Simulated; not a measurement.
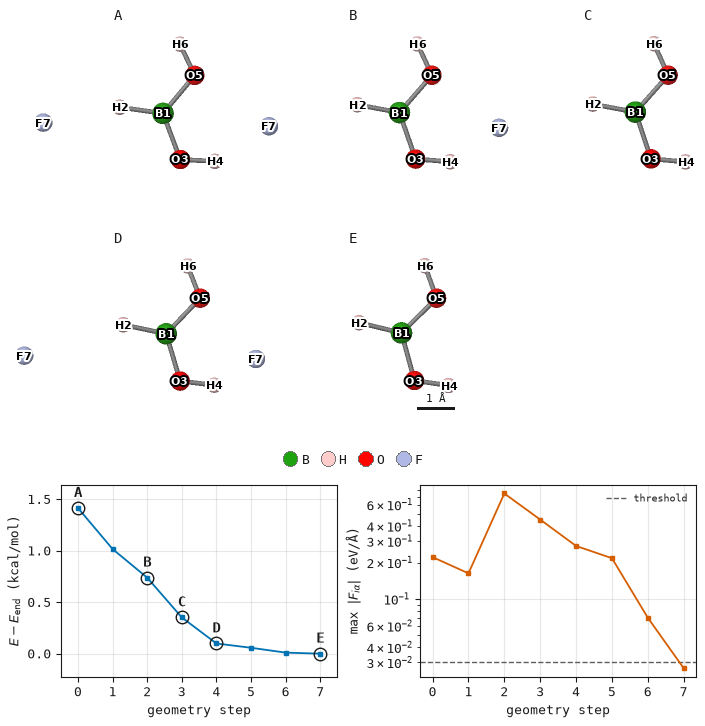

Frames of a relaxation of BH$_{3}$O$_{2}$F (multiplicity 2), marked on the history of the run. Style: ball-and-stick. Shown face on.

The run was meant to prepare an end point of a later path (reaction) calculation, from a guessed geometry; whether the relaxed structure still is that end point isn't judged here.

Level of theory: UHF/def2-SVP. Settings: collinear spin; force threshold 0.03 eV/Å; at most 50 steps.

**Describe the path.**

The energy falls by 1.41 kcal/mol in 7 geometry steps. The largest force component goes from 0.22 to 0.027 eV/Å. F7 moves most after the best rigid fit: 0.71 Å. Largest moves by element: F 0.71 Å, H 0.27 Å, O 0.19 Å, B 0.14 Å. Near-neighbour distances that change, for instance: B1–H2 1.195 → 1.200 Å. From step 0 to 2: F7 moves most (0.27 Å), energy −0.68 kcal/mol. From step 2 to 3: F7 moves most (0.14 Å), energy −0.39 kcal/mol. From step 3 to 4: F7 moves most (0.18 Å), energy −0.25 kcal/mol. From step 4 to 7: F7 moves most (0.13 Å), energy −0.10 kcal/mol.

Limits of the set-up: Hartree-Fock leaves out electron correlation.

Cost: the run behind this (7 atoms in its input) took 19 s (wall time) on one thread of Arm Neoverse V2, with a peak memory of 0.14 GiB. Command: `dft run input.yaml --threads 1 --pin off --max-ram 2048MiB --backend cpu --events-out ev --progress --plain --runs-dir out`. The host was shared, so the time is rough. The program was a development build.
